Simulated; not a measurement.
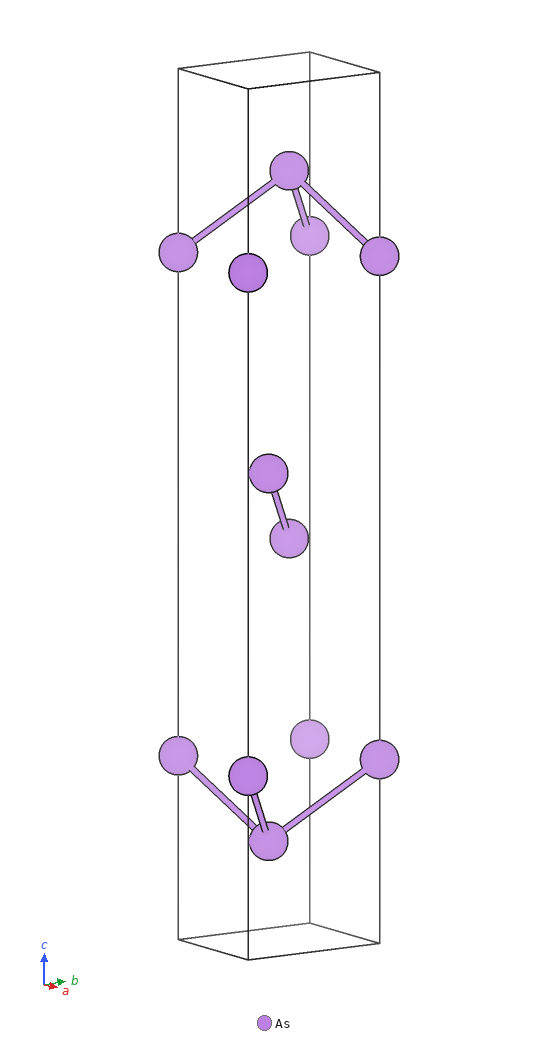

The figure gives a ball-and-stick picture of the atoms, viewed slightly off an axis. The wireframe shows the conventional unit cell.

How many atoms does the cell contain?

Answer. 6 (arsenic), counting shared atoms by their share.

State the lattice type.

Answer. Rhombohedral (trigonal R) lattice; the crystal system is trigonal.

Space group?

Answer. R-3m (No. 166), with As on 6c.

Describe the environment of the As atoms.

Answer. Each As has three As in a trigonal pyramidal arrangement.

Does the bonding give isolated units, chains, sheets or a framework?

Answer. The contacts within bonding distance build As layers parallel to (001).

The model was built from a structure type known for this element. Earlier steps of the study may have refined or changed the cell and positions. The program was used for an electronic-structure calculation on it.

Cost: a run of the r2SCAN single point behind this (2 atoms in its input) took 6.8 s on 8 threads (processor not recorded). The program was a development build.
